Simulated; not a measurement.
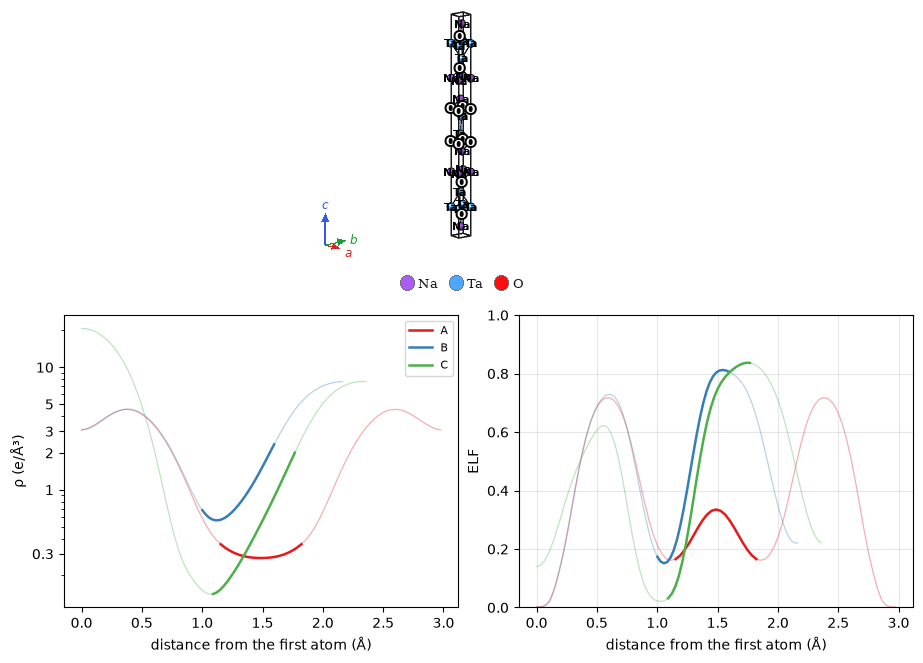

*NaTaO. Valence electron density and ELF along straight lines between neighbouring atoms. Thin, pale parts lie inside the atomic spheres. The structure is drawn too.*

Space group R-3m; a cell that goes back to a database of computed crystals (as listed there, or changed since), not necessarily the ambient phase; a generated structure, not necessarily the stable one; changed on purpose from its base cell (volume × 0.97, shape and atoms relaxed); computed pressure about 3 GPa in this cell.

Level of theory: DFT PBE, scalar-relativistic, plane waves, PAW.

Core electrons are frozen (PAW), and the valence fields are smoothed inside the atomic spheres.

Which curve belongs to which contact (Na–O, Ta–O and Ta–Ta)? The first atom named is at distance zero.

Answer. Curve A: Ta–Ta (2.98 Å): ρ at the midpoint is about 0.28 e/Å³; the ELF is about 0.35 at the midpoint. Curve B: Ta–O (2.16 Å): ρ at the midpoint is about 0.57 e/Å³; the ELF peaks at about 0.80 in the valence shell of O, 0.6 Å from its nucleus, and drops to about 0.15 between the two atoms (no localised pair shows between them). Curve C: Na–O (2.36 Å): the density is about 0.16 e/Å³ at the midpoint; the ELF peaks at about 0.85 in the valence shell of O, 0.6 Å from its nucleus, and is about 0.10 at the midpoint (no localised pair shows between them).

The PBE fixed-volume relaxation behind this (6 atoms in its input) needed 4.1 min (wall time) on one thread of Arm Neoverse V1, with a peak memory of 0.68 GiB. Launch command: `dft run input.yaml --threads 1 --pin off --max-ram 2560MiB --backend cpu --events-out ev --progress --plain --runs-dir out`. The host was shared, and the program was a development build.
